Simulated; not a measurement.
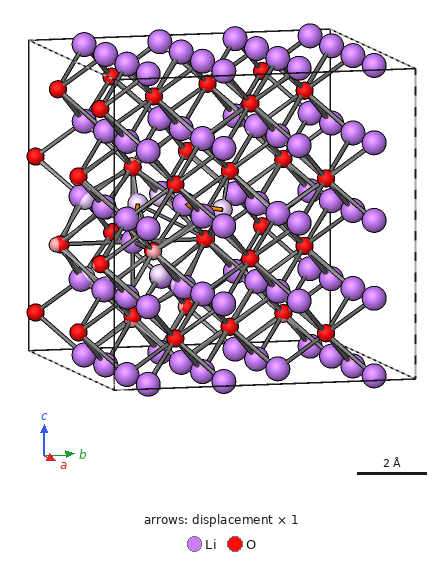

A relaxation of a defect cell of composition Li65O32 (cell charge +1). The starting structure is drawn faded, the final one solid; orange arrows show the displacements, at their true length.

Style: ball-and-stick. Shown: the cell of the calculation (origin shifted), slightly off an axis.

The atoms of the start lie slightly off their symmetric places, so part of the fall in energy undoes that.

Theory: DFT, PBEsol, PAW, plane waves. (plane-wave cutoff 420 eV; k-point mesh 1 × 1 × 1; mesh shifted by (0.25, 0.25, 0.25); no spin polarisation; atoms relaxed in a fixed cell; force threshold 0.03 eV/Å; at most 80 steps)

Question: Describe the change and its energy.

Answer: After 10 geometry steps the energy has fallen by 12.591 eV per cell of the calculation. Largest force component: 24 eV/Å at the start, 0.011 eV/Å at the end. The largest move is that of a Li atom, 1.26 Å along [−1 −1 0]. Largest moves by element: Li 1.26 Å, O 0.13 Å. The lattice vectors keep their values. Some distances before and after: Li–Li 1.844 → 3.128 Å, Li–O 3.448 → 2.201 Å, Li–O 3.222 → 1.991 Å, Li–O 1.156 → 2.189 Å. New bonds form, among them: Li–O (2.67 → 2.20 Å), Li–O (2.70 → 2.20 Å), Li–O (3.22 → 1.99 Å), Li–O (3.45 → 2.20 Å). Among the angles between lasting bonds that change: O–Li–O 124.3° → 90.2°, O–Li–O 123.5° → 90.2°, O–Li–O 112.5° → 102.9°.

Limits of the set-up: the cell is charged, on a uniform background, and energies carry no finite-size correction.

Cost: the PBEsol relaxation behind this (97 atoms in its input) took 86 s of wall time on 7 threads of Arm Neoverse V2. Command: `dft run in.yaml --threads 7 --pin off --max-ram 13300MiB --runs-dir r --events-out ev --progress --plain`. The host was shared with other jobs. The program was a development build.
